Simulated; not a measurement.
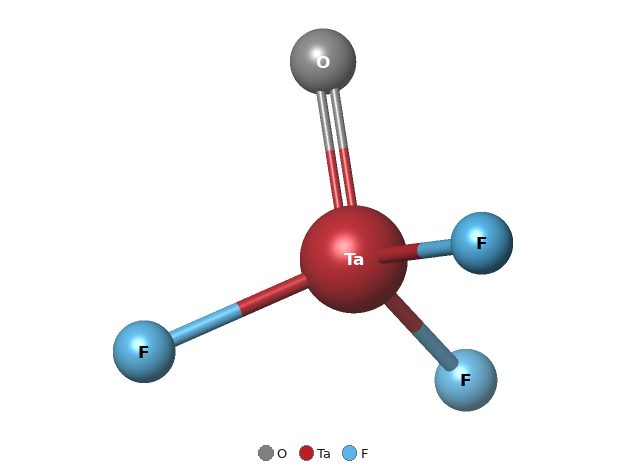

Starting geometry of the run.

The calculation was set up as follows.

```yaml
crystal:
  periodic: [false, false, false]
  atoms:
    - {symbol: O, position_ang: [-0.720865, -0.081524, 1.531237]}
    - {symbol: Ta, position_ang: [0.010402, -0.014735, -0.009069]}
    - {symbol: F, position_ang: [1.538023, -1.086757, 0.041152]}
    - {symbol: F, position_ang: [-1.225120, -0.658137, -1.251983]}
    - {symbol: F, position_ang: [0.447461, 1.767454, -0.352738]}
basis:
  gaussian: {orbitals: def2-SVP}
magnetization: {spin_polarized: true, initial_magnetization: 0}
hamiltonian: {xc: {name: revPBE}, dispersion: d3bjatm}
md: {timestep: 0.5 fs, n_steps: 20, ensemble: nvt_nose_hoover, temperature: 1000, initial_velocities: maxwell_boltzmann, seed: 66}
```

It was started with:

```sh
dft run in.yaml --threads 4 --pin off --events-out ev --progress --plain --max-ram 10444MiB
```

Result (its end):

```
mean field -11747.34390418 eV, -431.7069258428 hartree, gradient 2.4e-5 eV, S^2 0.000000; 1 other end points of the search recorded, 0 dependent functions left out
the calculation of the forces begins
reference -11747.34398019 eV, -431.7069286361 hartree; 24, 24 occupied and 64, 64 virtual orbitals, 891 factors
md step    20: t =    10.00 fs  T =   955.5 K  F+E_penalty+E_count = -11747.50761631 eV  E_kin = 0.370519 eV  conserved = -11747.13729261 eV  (31 SCF iters)
Total energy: -11747.50769232 eV, -431.7129449460 hartree
Atom 0 at    -0.785122    -0.103437     1.509920 Å, force    -0.446358    -0.025258     1.304575 eV/Å
Atom 1 at     0.024395    -0.017770     0.009016 Å, force     0.209949     0.698637    -2.148203 eV/Å
Atom 2 at     1.546930    -1.144842     0.011901 Å, force     0.073254    -0.043260     0.199422 eV/Å
Atom 3 at    -1.238941    -0.598121    -1.280561 Å, force     0.175283    -0.060145     0.224840 eV/Å
Atom 4 at     0.373216     1.812880    -0.449210 Å, force    -0.012128    -0.569973     0.419366 eV/Å
Dipole moment:     0.211208    -0.014487    -0.186387 e Å
```

The run converged.

Cost: the calculation behind this (5 atoms in its input) took 26 s (wall time) on 4 threads of Intel Xeon Platinum 8259CL. The host was shared with other jobs. The program was a development build.
